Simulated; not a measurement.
# Single-point calculation, with input and output: CH$_{3}$NO$_{4}$Ti

The run: single-point calculation of CH$_{3}$NO$_{4}$Ti. Method and program: RKS wB97X-V/def2-TZVPPP.

The geometry comes from this level: PBE0-D4/def2-TZVP.

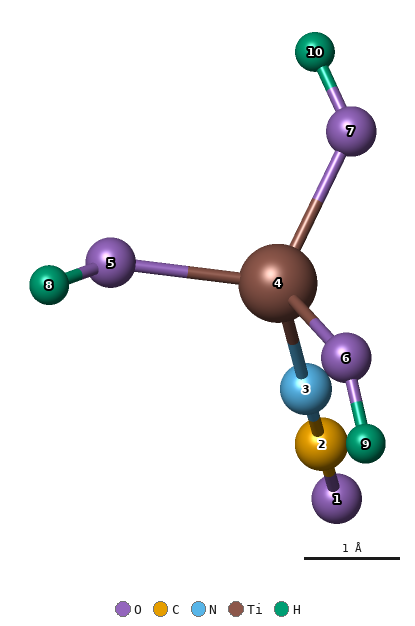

The structure as given in the input (ball-and-stick view, seen at an oblique angle; atoms are numbered from 1 in the order of the input). Sticks mark near contacts. Bond lengths as drawn: C–N 1.20 Å, C–O 1.17 Å, H–O 0.96 Å, N–Ti 1.91 Å and O–Ti 1.78 to 1.79 Å.

The input
```yaml
crystal:
  periodic: [false, false, false]
  atoms:
    - {symbol: O, position_ang: [1.771868, -2.759651, 1.814659]}
    - {symbol: C, position_ang: [1.213756, -1.877999, 1.292043]}
    - {symbol: N, position_ang: [0.632543, -0.971935, 0.764669]}
    - {symbol: Ti, position_ang: [-0.148736, 0.437002, -0.254449]}
    - {symbol: O, position_ang: [-1.265838, -0.285963, -1.443162]}
    - {symbol: O, position_ang: [-1.009740, 1.535050, 0.855976]}
    - {symbol: O, position_ang: [1.112318, 1.369157, -1.116465]}
    - {symbol: H, position_ang: [-2.209844, -0.257033, -1.600077]}
    - {symbol: H, position_ang: [-1.411401, 1.439288, 1.720182]}
    - {symbol: H, position_ang: [1.398076, 1.320882, -2.030377]}
basis:
  gaussian: {orbitals: def2-TZVPPP}
hamiltonian: {xc: {name: wB97X-V}}
accuracy: high
```

Machine: 4 threads of Arm Neoverse V2, 23 GiB of memory available, shared host.

Run as:
```bash
dft run in.yaml --threads 4 --pin off --events-out ev --progress --plain --max-ram 11315MiB
```

The program's output
```
Error: [file] can't be read: No such file or directory (os error 2)
```

Outcome

- outcome: refused by the program

A setting was made wrong on purpose: basis. The program refused the input: “[file] can't be read: No such file or directory (os error 2)”

Cost: the run behind this (10 atoms in its input) lasted 0.05 s of wall time on 4 threads of Arm Neoverse V2. The machine was shared, and the program was a development build.
